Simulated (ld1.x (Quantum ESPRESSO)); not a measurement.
# Thallium: generating and testing a TM potential

Task: generate the file, and judge it by its errors in other configurations, its logarithmic derivatives, its ghosts and its cutoff.

Method: ld1.x (Quantum ESPRESSO) 7.5, PBE, scalar-relativistic.

## (1) Starting point

The settings as typed:

| Quantity | Value |
| --- | --- |
| element | thallium (Tl, Z = 81) |
| type | norm-conserving Troullier–Martins (Kleinman–Bylander form) |
| frozen core | [Xe] 4f14 |
| valence charge | 13 |
| reference configuration | 5d10 6s2 6p1 |
| partial waves | 6s (bound): rc 2.00 bohr; 6p (bound): rc 2.90 bohr; 5d (bound): rc 1.60 bohr; 5f channel at 0.3 Ry: rc 2.30 bohr |
| local potential | all-electron potential smoothed inside 1.25 bohr (lloc = -1) |
| core correction | a·sin(br)/r model core inside 1.05 bohr |

## (2) Generating the potential

File Tl.in:

```
 &input
   title='Tl', zed=81., rel=1, dft='PBE', iswitch=3,
   config='[Xe] 4f14 5d10 5f-2 6s2 6p1',
   nld=4, rlderiv=3.15, eminld=-3.0, emaxld=5.0, deld=0.02
 /
 &inputp
   pseudotype=2, tm=.true., lloc=-1, rcloc=1.25,
   nlcc=.true., rcore=1.05,
   file_pseudopw='Tl.UPF', file_wfcaegen='ae.wfc', file_wfcncgen='nc.wfc', file_beta='beta', file_chi='chi'
 /
4
6S  1  0   2.00   0.00  2.00  2.00  0.0
6P  2  1   1.00   0.00  2.90  2.90  0.0
5D  3  2  10.00   0.00  1.60  1.60  0.0
5F  4  3  -2.00   0.30  2.30  2.30  0.0
 &test
   configts(1)='5d10 6s2 6p1'
 /
```

Started as:

```console
$ ld1.x < Tl.in > Tl.out
```

Output in Tl.out (without the banner and most projector matrices):

```text
     Program LD1 v.7.5
     --------------------------- All-electron run ----------------------------

     Tl
     scalar relativistic calculation

     atomic number is 81.00
     dft =PBE   lsd =0 sic =0 latt =0  beta=0.20 tr2=1.0E-14
     Exchange-correlation= PBE
                           (   1   4   3   4   0   0   0)
     mesh =1281 r(mesh) = 100.03807 a.u. xmin = -7.00 dx = 0.01250
     1 Ry =  13.60569312 eV, c = 137.03599908

     n l     nl                  e(Ry)          e(Ha)          e(eV)
     1 0     1S 1( 2.00)     -6294.3326     -3147.1663    -85638.7575
     2 0     2S 1( 2.00)     -1120.6766      -560.3383    -15247.5817
     2 1     2P 1( 6.00)      -963.6756      -481.8378    -13111.4741
     3 0     3S 1( 2.00)      -267.4966      -133.7483     -3639.4772
     3 1     3P 1( 6.00)      -222.3208      -111.1604     -3024.8283
     4 0     4S 1( 2.00)       -59.7044       -29.8522      -812.3193
     4 1     4P 1( 6.00)       -44.9000       -22.4500      -610.8951
     3 2     3D 1(10.00)      -175.5770       -87.7885     -2388.8473
     5 0     5S 1( 2.00)        -9.6283        -4.8142      -131.0001
     5 1     5P 1( 6.00)        -5.5930        -2.7965       -76.0966
     4 2     4D 1(10.00)       -27.5636       -13.7818      -375.0225
     4 3     4F 1(14.00)        -8.3807        -4.1904      -114.0254
     5 2     5D 1(10.00)        -1.1382        -0.5691       -15.4857
     6 0     6S 1( 2.00)        -0.7016        -0.3508        -9.5458
     6 1     6P 1( 1.00)        -0.1742        -0.0871        -2.3703

     final scf error:  7.8E-15 reached in  26 iterations

     Etot =  -40491.900530 Ry,  -20245.950265 Ha, -550920.372580 eV

     Ekin =   45624.297902 Ry,   22812.148951 Ha,  620750.196201 eV
     Encl = -101000.877865 Ry,  -50500.438932 Ha,-1374186.949381 eV
     Eh   =   15641.308833 Ry,    7820.654417 Ha,  212810.848030 eV
     Exc  =    -756.629401 Ry,    -378.314700 Ha,  -10294.467431 eV

     normalization and overlap integrals

     s(1S/1S) =  1.000000  <r> =   0.0163  <r2> =    0.0004  r(max) =   0.0100
     s(2S/2S) =  1.000000  <r> =   0.0687  <r2> =    0.0056  r(max) =   0.0582
     s(2P/2P) =  1.000000  <r> =   0.0623  <r2> =    0.0048  r(max) =   0.0482
     s(3S/3S) =  1.000000  <r> =   0.1775  <r2> =    0.0361  r(max) =   0.1642
     s(3P/3P) =  1.000000  <r> =   0.1793  <r2> =    0.0373  r(max) =   0.1642
     s(4S/4S) =  1.000000  <r> =   0.3916  <r2> =    0.1730  r(max) =   0.3699
     s(4P/4P) =  1.000000  <r> =   0.4176  <r2> =    0.1981  r(max) =   0.3889
     s(3D/3D) =  1.000000  <r> =   0.1624  <r2> =    0.0309  r(max) =   0.1327
     s(5S/5S) =  1.000000  <r> =   0.8770  <r2> =    0.8622  r(max) =   0.8030
     s(5P/5P) =  1.000000  <r> =   1.0076  <r2> =    1.1466  r(max) =   0.9099
     s(4D/4D) =  1.000000  <r> =   0.4398  <r2> =    0.2233  r(max) =   0.3938
     s(4F/4F) =  1.000000  <r> =   0.4677  <r2> =    0.2629  r(max) =   0.3563
     s(5D/5D) =  1.000000  <r> =   1.3903  <r2> =    2.2762  r(max) =   1.1113
     s(6S/6S) =  1.000000  <r> =   2.4783  <r2> =    7.0215  r(max) =   2.0762
     s(6P/6P) =  1.000000  <r> =   3.8559  <r2> =   17.6756  r(max) =   2.9097

     ------------------------ End of All-electron run ------------------------

     --------------------- Generating NC pseudopotential ---------------------

      Generating local potential from pseudized AE potential:
      Matching radius rcloc =   1.2500

      Local pseudo, rcloc= 1.259 Estimated cut-off energy=    15.97 Ry

      Computing core charge for nlcc:

       r > 1.06 : true rho core
       r < 1.06 : rho core = a sin(br)/r    a=  18.51  b=   2.41

      Integrated core pseudo-charge :  11.67

      Wfc   6S  rcut= 2.025  Using Troullier-Martins method

      Wfc   6P  rcut= 2.874  Using Troullier-Martins method

      Wfc   5D  rcut= 1.617  Using Troullier-Martins method

      Wfc   5F  rcut= 2.295  Using Troullier-Martins method

     ------------------- End of pseudopotential generation -------------------

     [... the all-electron block is printed once more ...]


     Computing logarithmic derivative in   3.15605
     Computing logarithmic derivative in   3.15605
     Computing the partial wave expansion
     R is outside the sphere for l=    0 j= 0.00
     R is outside the sphere for l=    1 j= 0.00
     R is outside the sphere for l=    2 j= 0.00
     R is outside the sphere for l=    3 j= 0.00

     ---------------------- Testing the pseudopotential ----------------------

     Tl
     scalar relativistic calculation

     atomic number is 81.00   valence charge is 13.00
     dft =PBE   lsd =0 sic =0 latt =0  beta=0.20 tr2=1.0E-14
     mesh =1281 r(mesh) = 100.03807 xmin = -7.00 dx = 0.01250

     n l     nl             e AE (Ry)        e PS (Ry)    De AE-PS (Ry)
     3 2     5D   1(10.00)       -1.13818       -1.13819        0.00001
     1 0     6S   1( 2.00)       -0.70160       -0.70161        0.00000
     2 1     6P   1( 1.00)       -0.17421       -0.17421        0.00000

     eps = 3.4E-15  iter =  6

     Etot =  -40491.900530 Ry,  -20245.950265 Ha, -550920.372580 eV
     Etotps =  -122.487543 Ry,     -61.243771 Ha,   -1666.527916 eV

     Ekin =      63.915028 Ry,      31.957514 Ha,     869.608258 eV
     Encl =    -250.512031 Ry,    -125.256016 Ha,   -3408.389820 eV
     Ehrt =      91.123024 Ry,      45.561512 Ha,    1239.791907 eV
     Ecxc =     -39.167454 Ry,     -19.583727 Ha,    -532.900354 eV
     (Ecc =     -20.739191 Ry,     -10.369596 Ha,    -282.171069 eV)
     Epseu=      12.153890 Ry,       6.076945 Ha,     165.362092 eV

     ---------------------- End of pseudopotential test ----------------------
```

Run time: 1.5 s. Hardware: 1 thread of Neoverse-V2, shared host. This counts the later configuration tests of the new file too.

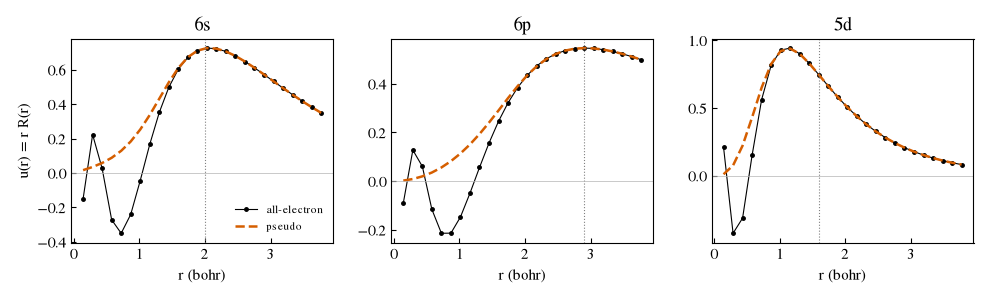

Bound waves of the atom and their pseudo partners (6s, 6p, 5d), with the matching radii dotted. The curves join 26 sampled radii, too few to resolve the innermost nodes.

## (3) Transferability test

File Tl.test.in:

```
 &input
   title='Tl', zed=81., rel=1, dft='PBE', iswitch=2,
   config='[Xe] 4f14 5d10 5f-2 6s2 6p1'
 /
 &test
   file_pseudo='Tl.UPF', nconf=8,
   configts(1)='5d10 6s2 6p1',
   configts(2)='5d10 6s2 6p0',
   configts(3)='5d10 6s1 6p0',
   configts(4)='5d10 6s0 6p0',
   configts(5)='5d9 6s2 6p2',
   configts(6)='5d9 6s0 6p0',
   configts(7)='5d9 6s2 6p1',
   configts(8)='5d10 6s2 6p0.5'
 /
```

Started as:

```console
$ ld1.x < Tl.test.in > Tl.test.out
```

Tl.test.out, the pseudopotential blocks, each with the warnings that came before it:

```text
     ---------------------- Testing the pseudopotential ----------------------

     Tl
     scalar relativistic calculation

     atomic number is 81.00   valence charge is 13.00
     dft =PBE   lsd =0 sic =0 latt =0  beta=0.20 tr2=1.0E-14
     mesh =1281 r(mesh) = 100.03807 xmin = -7.00 dx = 0.01250

     n l     nl             e AE (Ry)        e PS (Ry)    De AE-PS (Ry)
     3 2     5D   1(10.00)       -1.13818       -1.13819        0.00001
     1 0     6S   1( 2.00)       -0.70160       -0.70161        0.00000
     2 1     6P   1( 1.00)       -0.17421       -0.17421        0.00000

     eps = 4.2E-15  iter =  6

     Etot =  -40491.900530 Ry,  -20245.950265 Ha, -550920.372581 eV
     Etotps =  -122.487543 Ry,     -61.243771 Ha,   -1666.527916 eV

     Ekin =      63.915028 Ry,      31.957514 Ha,     869.608258 eV
     Encl =    -250.512031 Ry,    -125.256016 Ha,   -3408.389818 eV
     Ehrt =      91.123024 Ry,      45.561512 Ha,    1239.791906 eV
     Ecxc =     -39.167454 Ry,     -19.583727 Ha,    -532.900354 eV
     (Ecc =     -20.739191 Ry,     -10.369596 Ha,    -282.171069 eV)
     Epseu=      12.153890 Ry,       6.076945 Ha,     165.362092 eV

     ---------------------- End of pseudopotential test ----------------------

     ---------------------- Testing the pseudopotential ----------------------

     Tl
     [...]
     n l     nl             e AE (Ry)        e PS (Ry)    De AE-PS (Ry)
     3 2     5D   1(10.00)       -1.67244       -1.67007       -0.00237
     1 0     6S   1( 2.00)       -1.19866       -1.19899        0.00033
     2 1     6P   1( 0.00)       -0.60196       -0.60244        0.00048

     eps = 1.3E-15  iter =  7

     Etot =  -40491.520765 Ry,  -20245.760383 Ha, -550915.205618 eV
     Etotps =  -122.107448 Ry,     -61.053724 Ha,   -1661.356461 eV
     dEtot_ae =       0.379765 Ry
     dEtot_ps =       0.380095 Ry,   Delta E=      -0.000330 Ry

     [...]
     ---------------------- End of pseudopotential test ----------------------

     ---------------------- Testing the pseudopotential ----------------------

     Tl
     [...]
     n l     nl             e AE (Ry)        e PS (Ry)    De AE-PS (Ry)
     3 2     5D   1(10.00)       -2.43702       -2.43161       -0.00541  !
     1 0     6S   1( 1.00)       -1.86485       -1.86685        0.00200
     2 1     6P   1( 0.00)       -1.17805       -1.18043        0.00238

     eps = 1.6E-16  iter =  7

     Etot =  -40489.993497 Ry,  -20244.996748 Ha, -550894.426070 eV
     Etotps =  -120.578594 Ry,     -60.289297 Ha,   -1640.555348 eV
     dEtot_ae =       1.907033 Ry
     dEtot_ps =       1.908949 Ry,   Delta E=      -0.001915 Ry

     [...]
     ---------------------- End of pseudopotential test ----------------------

     Warning: n=2, l=1 expected 0 nodes, found 1
     ---------------------- Testing the pseudopotential ----------------------

     Tl
     [...]
     n l     nl             e AE (Ry)        e PS (Ry)    De AE-PS (Ry)
     3 2     5D   1(10.00)       -3.25725       -3.25072       -0.00653  !
     1 0     6S   1( 0.00)       -2.57367       -2.57961        0.00594  !
     2 1     6P   1( 0.00)       -1.80271       -1.99614        0.19343  !

     eps = 7.6E-15  iter =  7

     Etot =  -40487.778213 Ry,  -20243.889107 Ha, -550864.285603 eV
     Etotps =  -118.358795 Ry,     -59.179398 Ha,   -1610.353445 eV
     dEtot_ae =       4.122317 Ry
     dEtot_ps =       4.128747 Ry,   Delta E=      -0.006431 Ry

     [...]
     ---------------------- End of pseudopotential test ----------------------

     ---------------------- Testing the pseudopotential ----------------------

     Tl
     [...]
     n l     nl             e AE (Ry)        e PS (Ry)    De AE-PS (Ry)
     3 2     5D   1( 9.00)       -1.45471       -1.46552        0.01080  !
     1 0     6S   1( 2.00)       -0.85872       -0.85688       -0.00184
     2 1     6P   1( 2.00)       -0.25632       -0.25424       -0.00209

     eps = 8.3E-16  iter = 10

     Etot =  -40490.818955 Ry,  -20245.409477 Ha, -550905.656997 eV
     Etotps =  -121.399809 Ry,     -60.699905 Ha,   -1651.728551 eV
     dEtot_ae =       1.081575 Ry
     dEtot_ps =       1.087733 Ry,   Delta E=      -0.006158 Ry

     [...]
     ---------------------- End of pseudopotential test ----------------------

     Warning: n=1, l=0 expected 0 nodes, found 1
     ---------------------- Testing the pseudopotential ----------------------

     Tl
     [...]
     n l     nl             e AE (Ry)        e PS (Ry)    De AE-PS (Ry)
     3 2     5D   1( 9.00)       -4.36961       -4.37353        0.00392
     1 0     6S   1( 0.00)       -3.44713       -3.64890        0.20177  !
     2 1     6P   1( 0.00)       -2.56479       -2.56479        0.00000

     eps = 6.5E-15  iter = 10

     Etot =  -40483.971824 Ry,  -20241.985912 Ha, -550812.497041 eV
     Etotps =  -114.553125 Ry,     -57.276562 Ha,   -1558.574665 eV
     dEtot_ae =       7.928706 Ry
     dEtot_ps =       7.934418 Ry,   Delta E=      -0.005712 Ry

     [...]
     ---------------------- End of pseudopotential test ----------------------

     BEWARE! Errors in PS-KS equations
     ---------------------- Testing the pseudopotential ----------------------

     Tl
     [...]
     n l     nl             e AE (Ry)        e PS (Ry)    De AE-PS (Ry)
     3 2     5D   1( 9.00)       -2.00971       -2.65960        0.64990  !
     1 0     6S   1( 2.00)       -1.37813       -1.96696        0.58883  !
     2 1     6P   1( 1.00)       -0.71680       -0.77369        0.05689  !

     eps = 1.1E-15  iter = 34

     Etot =  -40490.339553 Ry,  -20245.169776 Ha, -550899.134403 eV
     Etotps =  -120.724028 Ry,     -60.362014 Ha,   -1642.534083 eV
     dEtot_ae =       1.560977 Ry
     dEtot_ps =       1.763514 Ry,   Delta E=      -0.202537 Ry

     [...]
     ---------------------- End of pseudopotential test ----------------------

     ---------------------- Testing the pseudopotential ----------------------

     Tl
     [...]
     n l     nl             e AE (Ry)        e PS (Ry)    De AE-PS (Ry)
     3 2     5D   1(10.00)       -1.38862       -1.38757       -0.00105
     1 0     6S   1( 2.00)       -0.93669       -0.93673        0.00003
     2 1     6P   1( 0.50)       -0.37588       -0.37598        0.00010

     eps = 6.0E-15  iter =  7

     Etot =  -40491.764317 Ry,  -20245.882159 Ha, -550918.519309 eV
     Etotps =  -122.351248 Ry,     -61.175624 Ha,   -1664.673528 eV
     dEtot_ae =       0.136213 Ry
     dEtot_ps =       0.136295 Ry,   Delta E=      -0.000082 Ry

     [...]
     ---------------------- End of pseudopotential test ----------------------
```

1 test gave no usable energy difference (5d9 6s2 6p1).

The tests as a table, with energies relative to 5d10 6s2 6p1. A star marks tests that logged a warning.

| valence configuration | charge | ΔE all-electron (eV) | error AE − PS (meV) |
| --- | --- | --- | --- |
| 5d10 6s2 6p0 | +1 | 5.167 | -4.5 |
| 5d10 6s1 6p0 | +2 | 25.947 | -26 |
| 5d10 6s0 6p0 * | +3 | 56.087 | -87 |
| 5d9 6s2 6p2 | 0 | 14.716 | -84 |
| 5d9 6s0 6p0 * | +4 | 107.876 | -78 |
| 5d10 6s2 6p0.5 | +0.5 | 1.853 | -1.1 |

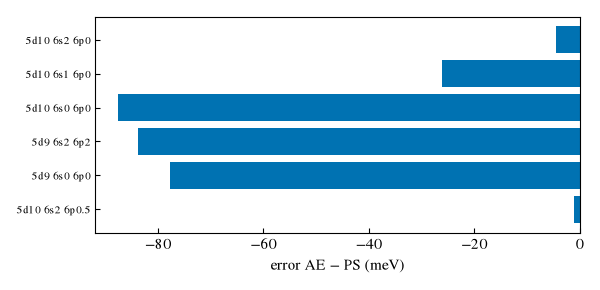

Error of the potential in each test configuration.

## (4) Does it scatter like the atom?

Taken from the files of the generation run. The phase is arctan(r·u′/u) with u = r·R, unwrapped, with energies in Ry. A pole is an energy at which the radial function vanishes at the test radius. The pseudo phase is shifted by a multiple of π to meet the all-electron one at the reference energy. Levels narrower than the energy grid can be missing from the poles. The last column is the largest difference on the grid between −1 and +1 Ry.

```tsv
channel	radius (bohr)	reference (Ry)	poles AE	poles PS	window around the reference with phases within 0.05 rad (Ry)	largest difference near zero (rad)
s	3.16	-0.70	-0.10	-0.10, 2.78	below 1.1	0.024
p	3.16	-0.17	1.12	1.07, 4.91	below 2.1	0.007
d	3.16	-1.14	-1.08, 3.16	-1.08, 3.13	the whole range	0.008
f	3.16	0.30	2.44	2.45	below 3.7	0.000
```

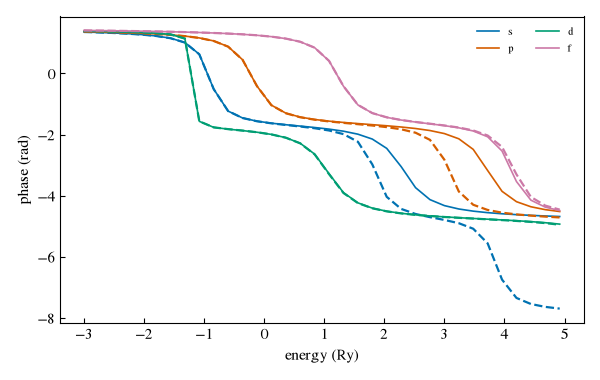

Phases by channel: all-electron solid, pseudo dashed.

## (5) Plane-wave convergence, by spherical Bessel functions

This step uses the generator's waves and projectors in a separate script. Basis: spherical Bessel functions vanishing at 20 bohr, q² up to the cutoff; potential fixed at the reference.

All-electron valence levels (Ry): 6s -0.7016, 6p -0.1742, 5d -1.1382. The lowest levels of each channel (Ry) by cutoff; the last column sums, over occupied levels, occupation times the distance from the level at 400 Ry. A positive value at high cutoff is not a bound level.

```tsv
cutoff (Ry)	s #1	s #2	p #1	p #2	d #1	f #1	Σ f·Δε (mRy)
8	-4.1601	-0.6897	-0.1730	0.0236	-0.0835	0.0972	10571.2
12	-8.6331	-0.6937	-0.1746	0.0235	-0.3643	0.0972	7755.4
21	-14.6840	-0.6995	-3.6041	-0.1742	-0.8803	0.0972	2583.2
30	-16.7965	-0.7014	-5.9034	-0.1742	-1.0658	0.0972	724.4
45	-18.0389	-0.7015	-7.3217	-0.1742	-1.1351	0.0972	30.9
50	-18.2031	-0.7016	-7.4918	-0.1742	-1.1376	0.0972	5.7
55	-18.2713	-0.7016	-7.6137	-0.1742	-1.1380	0.0972	1.9
80	-18.3855	-0.7016	-7.8331	-0.1742	-1.1381	0.0972	0.7
100	-18.3972	-0.7016	-7.8529	-0.1742	-1.1382	0.0972	0.1
400	-18.3989	-0.7016	-7.8562	-0.1742	-1.1382	0.0972	0.0
```

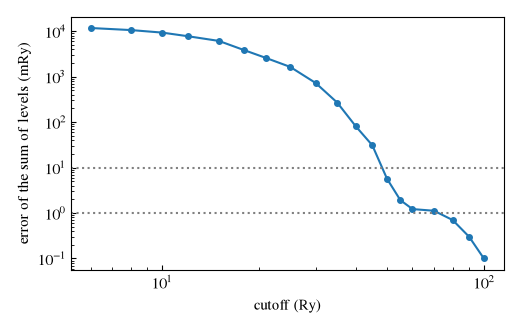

Occupation-weighted error of the valence levels against the cutoff; the dotted lines mark 10 and 1 mRy.

The sum stays within 10 mRy from 50 Ry and within 1 mRy from 80 Ry. The sum leaves out empty levels, which can need more. Ghost test: ghost states, bound below the all-electron valence or empty levels of the same l: s at -250.3 eV, p at -106.9 eV.

## (6) What came out

| quantity | value |
| --- | --- |
| cutoffs for 10 and 1 mRy, occupied levels | 50 Ry and 80 Ry |
| bound ghosts | s at -250.33 eV, p at -106.89 eV |
| largest test error (AE − PS) | -87 meV, for 5d10 6s0 6p0 (one of 3 tests with a warning) (1 test unsolved) |
| largest phase difference near zero energy, channels read | 0.024 rad |

**Reading.** A bound ghost (s, p) makes it unfit for use: electrons can fall into a state that the atom doesn't have. The worst unpolarised test, 5d10 6s0 6p0, is off by 87 meV on 56.1 eV; by total energies transferability rates as fair where solved. That test lies far up in energy; among those under 40 eV, nearer to bonding, the largest error is 84 meV. Of the tests 1 gave no usable energy difference, which is a warning in itself. The potential is of middling hardness: the looser tolerance needs 50 Ry. The slowest occupied level is 5d: taken alone it needs 50 Ry to come within 1 mRy, against 25 Ry for 6s. Near zero energy the phases of the channels with partial waves agree within 0.024 rad. These are tests on the free atom; a crystal test is still owed.
